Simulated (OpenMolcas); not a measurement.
# Single-point calculation of C₂H₁₀CuN₄ (charge +2) (part 1 of 3)

- system: C₂H₁₀CuN₄, charge +2, multiplicity 2
- method: HF/ANO-R0, ROHF, sfX2C (OpenMolcas 26.06)

The geometry comes from this level: GFN2-xTB.

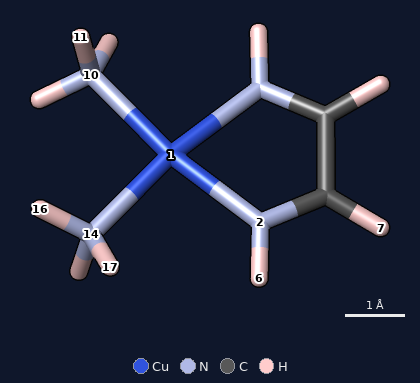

**Figure 1.** The input geometry (stick view, seen at a tilt; atoms are numbered from 1 in the order of the input). Sticks mark near contacts. Bond lengths as drawn: Cu–N 2.01 to 2.02 Å, C–C 1.46 Å, C–H 1.09 Å, C–N 1.27 Å and H–N 1.02 Å.

### The input
```
>>> EXPORT MOLCAS_PRINT=2

&gateway
 coord
 coord.xyz
 basis
 ANO-R0
 group
 NoSym

&seward

&scf
 uhf
 charge
 2
 spin
 2
 prorbitals
 1 1

&rasscf
 fileorb
 $Project.UnaOrb
 spin
 2
 nactel
 1 0 0
 inactive
 38
 ras2
 1
 outorbitals
 Canonical
 orblisting
 Nothing
```

### File coord.xyz
```
17

Cu    -0.256570    -0.259180     0.003730
N      1.748350    -0.084870     0.115470
C      2.133710     1.115530    -0.038360
C      1.097330     2.143190     0.016360
N     -0.100950     1.746050    -0.123470
H      2.453710    -0.817220     0.062250
H      3.167720     1.409630    -0.199840
H      1.384650     3.180780     0.167730
H     -0.838520     2.445860    -0.068910
N     -2.260370    -0.189230     0.044320
H     -2.594040    -0.122040     1.004320
H     -2.675100    -1.019320    -0.374650
H     -2.621970     0.611070    -0.471110
N     -0.170900    -2.262560    -0.028880
H     -0.114480    -2.599050    -0.988310
H     -0.991650    -2.682060     0.403140
H      0.639100    -2.616590     0.476200
```

Hardware: 1 thread of Arm Neoverse V2, 24 GiB of memory available, shared host.

Launch command:
```bash
export MOLCAS_MEM=1860
pymolcas step1.inp > step1.log
```

### The program's output
```
--- Start Module: gateway ---

                                              &GATEWAY

                       available to each process: 1.9 GB of memory, 1 thread

++    Symmetry information:
      ---------------------

                    Character Table for C1

                             E
                    a        1  x, y, xy, Rz, z, xz, Ry, yz, Rx, I
--

++    Basis set information:
      ----------------------

      Basis set label: CU.ANO-R...4S2P1D.

      Electronic valence basis set:
      ------------------
      Associated Effective Charge  29.000000 au
      Associated Actual Charge     29.000000 au
      Nuclear Model: Finite nucleus - Gaussian distribution
        Gaussian exponent, Xi/bohr**(-2):  2.76660E+08

      Shell  nPrim  nBasis  Cartesian Spherical Contaminant
         s      21       4        X
         p      13       2        X
         d       9       1                 X

      Basis set label: N.ANO-R...2S1P.

      Electronic valence basis set:
      ------------------
      Associated Effective Charge   7.000000 au
      Associated Actual Charge      7.000000 au
      Nuclear Model: Finite nucleus - Gaussian distribution
        Gaussian exponent, Xi/bohr**(-2):  6.28656E+08

      Shell  nPrim  nBasis  Cartesian Spherical Contaminant
         s      13       2        X
         p       8       1        X

      Basis set label: C.ANO-R...2S1P.

      Electronic valence basis set:
      ------------------
      Associated Effective Charge   6.000000 au
      Associated Actual Charge      6.000000 au
      Nuclear Model: Finite nucleus - Gaussian distribution
        Gaussian exponent, Xi/bohr**(-2):  6.80775E+08

      Shell  nPrim  nBasis  Cartesian Spherical Contaminant
         s      12       2        X
         p       7       1        X

      Basis set label: N.ANO-R...2S1P.

      Electronic valence basis set:
      ------------------
      Associated Effective Charge   7.000000 au
      Associated Actual Charge      7.000000 au
      Nuclear Model: Finite nucleus - Gaussian distribution
        Gaussian exponent, Xi/bohr**(-2):  6.28656E+08

      Shell  nPrim  nBasis  Cartesian Spherical Contaminant
         s      13       2        X
         p       8       1        X

      Basis set label: H.ANO-R...1S.

      Electronic valence basis set:
      ------------------
      Associated Effective Charge   1.000000 au
      Associated Actual Charge      1.000000 au
      Nuclear Model: Finite nucleus - Gaussian distribution
        Gaussian exponent, Xi/bohr**(-2):  2.12482E+09

      Shell  nPrim  nBasis  Cartesian Spherical Contaminant
         s       7       1        X

      Basis set label: N.ANO-R...2S1P.

      Electronic valence basis set:
      ------------------
      Associated Effective Charge   7.000000 au
      Associated Actual Charge      7.000000 au
      Nuclear Model: Finite nucleus - Gaussian distribution
        Gaussian exponent, Xi/bohr**(-2):  6.28656E+08

      Shell  nPrim  nBasis  Cartesian Spherical Contaminant
         s      13       2        X
         p       8       1        X

      Basis set label: H.ANO-R...1S.

      Electronic valence basis set:
      ------------------
      Associated Effective Charge   1.000000 au
      Associated Actual Charge      1.000000 au
      Nuclear Model: Finite nucleus - Gaussian distribution
        Gaussian exponent, Xi/bohr**(-2):  2.12482E+09

      Shell  nPrim  nBasis  Cartesian Spherical Contaminant
         s       7       1        X

      Basis set label: N.ANO-R...2S1P.

      Electronic valence basis set:
      ------------------
      Associated Effective Charge   7.000000 au
      Associated Actual Charge      7.000000 au
      Nuclear Model: Finite nucleus - Gaussian distribution
        Gaussian exponent, Xi/bohr**(-2):  6.28656E+08

      Shell  nPrim  nBasis  Cartesian Spherical Contaminant
         s      13       2        X
         p       8       1        X

      Basis set label: H.ANO-R...1S.

      Electronic valence basis set:
      ------------------
      Associated Effective Charge   1.000000 au
      Associated Actual Charge      1.000000 au
      Nuclear Model: Finite nucleus - Gaussian distribution
        Gaussian exponent, Xi/bohr**(-2):  2.12482E+09

      Shell  nPrim  nBasis  Cartesian Spherical Contaminant
         s       7       1        X
--

++    Molecular structure info:
      -------------------------

                    ************************************************
                    **** Cartesian Coordinates / bohr, angstrom ****
                    ************************************************

     Center  Label                x              y              z                     x              y              z
        1      CU1             -0.484847      -0.489779       0.007049             -0.256570      -0.259180       0.003730
        2      N2               3.303903      -0.160381       0.218207              1.748350      -0.084870       0.115470
        3      C3               4.032128       2.108046      -0.072490              2.133710       1.115530      -0.038360
        4      C4               2.073653       4.050042       0.030916              1.097330       2.143190       0.016360
        5      N5              -0.190768       3.299556      -0.233324             -0.100950       1.746050      -0.123470
        6      H6               4.636840      -1.544322       0.117635              2.453710      -0.817220       0.062250
        7      H7               5.986123       2.663815      -0.377643              3.167720       1.409630      -0.199840
        8      H8               2.616609       6.010803       0.316964              1.384650       3.180780       0.167730
        9      H9              -1.584573       4.622006      -0.130221             -0.838520       2.445860      -0.068910
       10      N10             -4.271480      -0.357593       0.083753             -2.260370      -0.189230       0.044320
       11      H11             -4.902025      -0.230622       1.897890             -2.594040      -0.122040       1.004320
       12      H12             -5.055206      -1.926236      -0.707986             -2.675100      -1.019320      -0.374650
       13      H13             -4.954805       1.154755      -0.890269             -2.621970       0.611070      -0.471110
       14      N14             -0.322954      -4.275619      -0.054575             -0.170900      -2.262560      -0.028880
       15      H15             -0.216336      -4.911493      -1.867635             -0.114480      -2.599050      -0.988310
       16      H16             -1.873947      -5.068359       0.761824             -0.991650      -2.682060       0.403140
       17      H17              1.207724      -4.944638       0.899888              0.639100      -2.616590       0.476200

                    *************************************************
                    **** InterNuclear Distances / bohr, angstrom ****
                    *************************************************

     Atom centers         bohr        angstrom
   16 H16      14 N14     1.923674        1.017965
   17 H17      14 N14     1.923944        1.018108
   12 H12      10 N10     1.923985        1.018129
    6 H6        2 N2      1.924092        1.018185
    9 H9        5 N5
   13 H13      10 N10     1.924278        1.018284
   15 H15      14 N14
   11 H11      10 N10     1.924786        1.018553
    7 H7        3 C3      2.054287        1.087082
    8 H8        4 C4      2.054558        1.087225
    3 C3        2 N2      2.400120        1.270089
    5 N5        4 C4
    4 C4        3 C3      2.760011        1.460535
   17 H17      16 H16     3.087242        1.633698
   13 H13      12 H12     3.088011        1.634105
   16 H16      15 H15     3.112288        1.646952
   17 H17      15 H15     3.112592        1.647113
   12 H12      11 H11     3.112741        1.647192
   13 H13      11 H11     3.113821        1.647763
    9 H9        4 C4      3.706174        1.961223
    6 H6        3 C3      3.706969        1.961643
   10 N10       1 CU1     3.789716        2.005431
   14 N14       1 CU1     3.789800        2.005476
    5 N5        1 CU1     3.808323        2.015278
    2 N2        1 CU1     3.808899        2.015583
    7 H7        2 N2      3.940232        2.085081
    8 H8        5 N5      3.941452        2.085726
    8 H8        3 C3      4.169757        2.206541
    7 H7        4 C4      4.170848        2.207117
    4 C4        2 N2      4.390473        2.323338
    5 N5        3 C3      4.390719        2.323468
    7 H7        6 H6      4.446828        2.353160
    9 H9        8 H8      4.447321        2.353421
   16 H16      12 H12     4.706771        2.490716
    8 H8        7 H7      4.799837        2.539964
   15 H15       1 CU1     4.810207        2.545452
   11 H11       1 CU1     4.811850        2.546322
   16 H16       1 CU1     4.843829        2.563244
   12 H12       1 CU1     4.843848        2.563254
   13 H13       1 CU1     4.846669        2.564747
   17 H17       1 CU1     4.848477        2.565704
   17 H17       6 H6      4.892127        2.588802
   13 H13       9 H9      4.894687        2.590157
    5 N5        2 N2      4.938397        2.613287
    4 C4        1 CU1     5.211187        2.757641
    3 C3        1 CU1     5.211342        2.757723
    6 H6        1 CU1     5.230293        2.767752
    9 H9        1 CU1     5.230543        2.767884
   13 H13       5 N5      5.265719        2.786499
   17 H17       2 N2      5.267616        2.787502
   14 N14      12 H12     5.323604        2.817130
   16 H16      10 N10     5.329096        2.820036
   10 N10       5 N5      5.488852        2.904575
   14 N14       2 N2      5.492147        2.906319
   14 N14      10 N10     5.564254        2.944476
   10 N10       9 H9      5.662301        2.996361
   14 N14       6 H6      5.664733        2.997647
--

            Nuclear Potential Energy            564.25947447 au

--- Stop Module: gateway /rc=_RC_ALL_IS_WELL_ ---

--- Start Module: seward ---

                                              &SEWARD

                       available to each process: 1.9 GB of memory, 1 thread

               SEWARD will generate:
                  Multipole Moment integrals up to order  2
                  Kinetic Energy integrals
                  Nuclear Attraction integrals (finite nuclei - Gaussian type)
                  One-Electron Hamiltonian integrals
                  Velocity integrals
                  Relativistic X2C integrals
                  Orbital angular momentum around (  0.1166   0.1173   0.0011 )
                  Velocity quadrupole around (  0.1166   0.1173   0.0011 )
                  Atomic mean-field integrals
                  Two-Electron Repulsion integrals

                   Integrals are discarded if absolute value <: 1.00E-14
                   Integral cutoff threshold is set to       <: 1.00E-16

            Nuclear Potential Energy            564.25947447 au

      Basis set specifications :
      Symmetry species         a
      Basis functions           55

--- Stop Module: seward /rc=_RC_ALL_IS_WELL_ ---
--- Module seward spent 8 seconds ---

--- Start Module: scf ---

                                                &SCF

                       available to each process: 1.9 GB of memory, 1 thread

++    Input section:
      --------------

      Header of the integral files:

      Cartesian coordinates in angstrom:
      -----------------------------------------------------
      No.  Label        X            Y            Z
      -----------------------------------------------------
       1   CU1       -0.25657000  -0.25918000   0.00373000
       2   N2         1.74835000  -0.08487000   0.11547000
       3   C3         2.13371000   1.11553000  -0.03836000
       4   C4         1.09733000   2.14319000   0.01636000
       5   N5        -0.10095000   1.74605000  -0.12347000
       6   H6         2.45371000  -0.81722000   0.06225000
       7   H7         3.16772000   1.40963000  -0.19984000
       8   H8         1.38465000   3.18078000   0.16773000
       9   H9        -0.83852000   2.44586000  -0.06891000
      10   N10       -2.26037000  -0.18923000   0.04432000
      11   H11       -2.59404000  -0.12204000   1.00432000
      12   H12       -2.67510000  -1.01932000  -0.37465000
      13   H13       -2.62197000   0.61107000  -0.47111000
      14   N14       -0.17090000  -2.26256000  -0.02888000
      15   H15       -0.11448000  -2.59905000  -0.98831000
      16   H16       -0.99165000  -2.68206000   0.40314000
      17   H17        0.63910000  -2.61659000   0.47620000
      -----------------------------------------------------
      Nuclear repulsion energy =  564.25947447
--

++    Orbital specifications:
      -----------------------

      Symmetry species               1
                                     a
      Frozen orbitals                0
      Start temperature = 0.500
      End temperature   = 0.010
      Temperature Factor= 0.460
      Deleted orbitals               0
      Total number of orbitals      55
      Number of basis functions     55
--

      Molecular charge                           2.000

++    Optimization specifications:
      ----------------------------

      SCF Algorithm: Conventional USCF
      D(i)-D(i-1) density differences are used
      Number of density matrices in core                 5
      Maximum number of NDDO SCF iterations            400
      Maximum number of HF SCF iterations              400
      Threshold for SCF energy change             1.00E-09
      Threshold for density matrix                1.00E-04
      Threshold for Fock matrix                   1.50E-04
      Threshold for linear dependence             1.00E-09
      Threshold at which DIIS is turned on        1.50E-01
      Maximum depth in the DIIS procedure                5
      Maximum depth in the BFGS Hessian update          30
      Threshold at which QNR/C2DIIS is turned on  7.50E-02
      Threshold for Norm(delta) (QNR/C2DIIS)      1.00E-03
      All orbitals punched on: UHFORB
--

      Input vectors read from INPORB
      Orbital file label: *Guess orbitals

++ Convergence information
                               UHF SCF        iterations: Energy and convergence statistics

Iter     Tot. SCF        One-elec.       Two-elec.     Energy      Max Dij or  Max Fij      DNorm      TNorm      AccCon     Time
         Energy          Energy          Energy        Change      Delta Norm                                                in Sec.

 The total and one-electron energies are shifted by a value of      1000. a.u.

   1  -935.422562411 -2714.275506634  1214.593469751   0.00E+00    2.51E-01*   7.69E-01*    1.61E+01   2.58E+02   None         0.
   2  -942.764529014 -2823.756275733  1316.732272246  -7.34E+00*   4.99E-01*   6.87E-01*    1.06E+01   2.69E+02   EDIIS        0.
   3  -908.850405763 -2643.359168934  1170.249288698   3.39E+01*   3.88E-01*   2.15E-01*    1.78E+01   2.49E+02   EDIIS        0.
   4  -948.975613866 -2813.179342121  1299.944253782  -4.01E+01*   5.65E-01*   3.83E-01*    7.67E+00   2.68E+02   EDIIS        0.
   5  -947.186490741 -2815.319829947  1303.873864734   1.79E+00*   4.14E-01*   1.39E-01*    6.94E+00   2.68E+02   EDIIS        0.
   6  -950.901378615 -2803.204083962  1288.043230874  -3.71E+00*   1.54E-01*   1.60E-01*    3.26E+00   2.66E+02   EDIIS        0.
   7  -950.973553634 -2799.029069409  1283.796041303  -7.22E-02*   2.21E-01*   7.40E-02*    1.37E+00   2.66E+02   EDIIS        0.
   8  -950.995827475 -2799.619140714  1284.363838767  -2.23E-02*   5.37E-02*   3.54E-02*    7.49E-01   2.66E+02   EDIIS        0.
   9  -951.002731176 -2797.833710960  1282.571505311  -6.90E-03*   4.57E-02*   2.58E-02*    4.26E-01   2.66E+02   EDIIS        0.

       Fermi aufbau procedure completed!
      nOcc(alpha)=   39
      nOcc(beta) =   38
```

The OpenMolcas run behind this (17 atoms in its input) took 13 s of wall time on one thread of Arm Neoverse V2. The machine was shared, so the time is rough.
